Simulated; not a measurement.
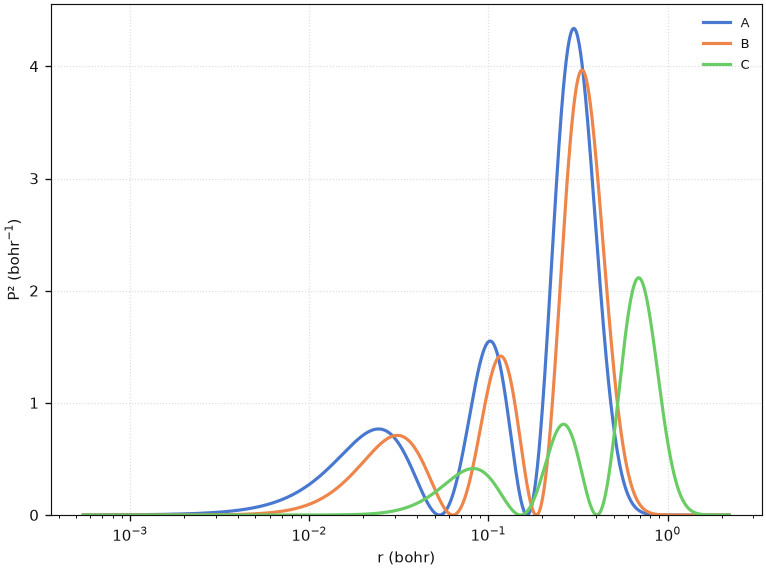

The uranium ion U³¹⁺; electrons: [Kr] 4d10 4f14 5d1 (5d3/2: 1). Computed with the in-house radial solver: Dirac Kohn-Sham, PBE, spin-unpolarised, spherical densities, finite nucleus.

The plot shows the radial probability densities P² (large components) of 4p1/2, 4p3/2 and 5d3/2.

> Which curve belongs to which orbital?

A is 4p1/2; B is 4p3/2; C is 5d3/2. 4p1/2: outer maximum at 0.299 bohr, ⟨r⟩ = 0.315 bohr, 2 nodes, eigenvalue −2092 eV; 4p3/2: outer maximum at 0.333 bohr, ⟨r⟩ = 0.349 bohr, 2 nodes, eigenvalue −1856 eV; 5d3/2: outer maximum at 0.689 bohr, ⟨r⟩ = 0.695 bohr, 2 nodes, eigenvalue −833.3 eV.

Timing: the run behind this took 0.14 s (wall time) on one thread (processor not recorded).
